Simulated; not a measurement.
# GeH2 (model cell, started as rutile), mode at q = (0, 0, -0.5) of 828.5i cm⁻¹, pattern of space group no. 92: energy from the parent against largest atomic shift, fitted and tested on a withheld row

System: GeH2 (model cell, started as rutile), mode at q = (0, 0, -0.5) of 828.5i cm⁻¹, pattern of space group no. 92, 4 Ge and 8 H in the cell. Cell as run: a = 4.316, b = 4.316, c = 6.500 Å, angles 90.0, 90.0, 90.0°, 12 atoms. From the study “GeH2 (model cell, started as rutile): following an unstable mode”.

Method: DFT PBEsol, scalar-relativistic, plane waves, PAW. Settings shared by all rows: cutoff 420 eV, Methfessel-Paxton occupations, smearing width 0.15 eV. Each path keeps the symmetry of its pattern, so a lower phase may lie along a pattern not tried. The q mesh stands for a supercell only 6.5 Å across, so branches between the solved wavevectors are rough. The volume moved by more than a tenth on the k mesh of the start, so the energy gain is rough. The starting cell was built on a prototype and not taken from a measurement, so the phase need not exist.

Results; the value marked ? is withheld:

```csv
largest atomic shift (Å),energy from the parent (meV/atom)
0,0.00
0.04,-1.41
0.08,-5.70
0.14,-16.21
0.22,-34.28
0.32,?
0.45,-55.48
0.6,13.52
```

**Question.** Choose a law, fit it, and give the withheld energy from the parent (largest atomic shift = 0.32 Å).

**Law.** Measured from the parent, where it is zero, the energy is expanded in even powers of the amplitude, as for a mode whose two signs are alike. In symbols, E = c2 u² + c4 u⁴ + c6 u⁶, with energy from the parent in meV/atom.

**Fit.** Least squares on 6 rows gives c2 = -878.146, c4 = 3550.22 and c6 = -2796.17.

```csv
largest atomic shift (Å),computed,fit,computed − fit
0.04,-1.41,-1.396,-0.014
0.08,-5.70,-5.475,-0.225
0.14,-16.21,-15.869,-0.341
0.22,-34.28,-34.503,0.223
0.45,-55.48,-55.462,-0.018
0.6,13.52,13.518,0.002
```

The quadratic term is negative, so the parent is unstable along this mode; the fit's minimum lies at u = 0.388 Å, 61.3 meV/atom down.

**Prediction.** At largest atomic shift = 0.32 Å the law predicts -55.698 meV/atom. The computed value is -53.72 meV/atom, 1.978 above the prediction (3.6 % of it). The row lies between fitted rows, so this is an interpolation. The miss is 10 times the rms residual of the fit, 0.190.

So the prediction fails: the law follows the fitted rows but not this one.

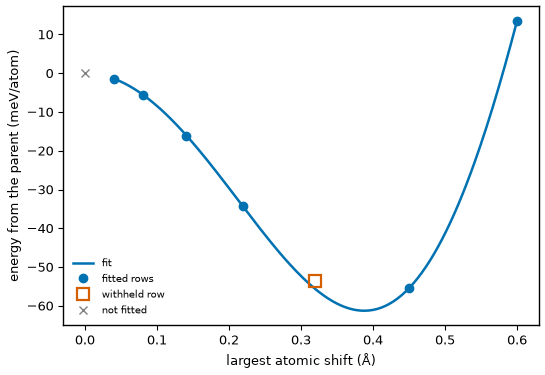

The rows, the fitted law and the withheld row.

Wall times in the study that this comes from, which may hold more runs than are used here (PBEsol, GeH2, cutoff 420 eV), all on 8 threads of Arm Neoverse V2, shared host:

| run | atoms | k-mesh | q-mesh | runs | wall time |
| --- | --- | --- | --- | --- | --- |
| SCF | 6 | 4×4×6 | – | 1 | 0.73 s |
| cell relaxation | 6 | 4×4×6 | – | 1 | 5.7 s |
| cell relaxation | 6 | 8×8×10 | – | 2 | 4.3 to 6.3 s each |
| SCF | 6 | 8×8×10 | – | 1 | 1.9 s |
| DFPT phonons | 6 | 8×8×10 | 2×2×2 | 1 | 88 s |
| SCF | 12 | 8×8×6 | – | 17 | 2.4 to 15 s each |
| cell relaxation | 12 | 8×8×6 | – | 2 | 26 to 46 s each |

[Logs are printed without paths, hosts, clocks, repeated set-up lines and the standing remarks that a program may print on its own settings, such as how far it seeks lower states.]

[Hosts, paths, dates, database ids (printed as entryN), source tags and the programs' standing remarks are cut or masked in the printed files.]
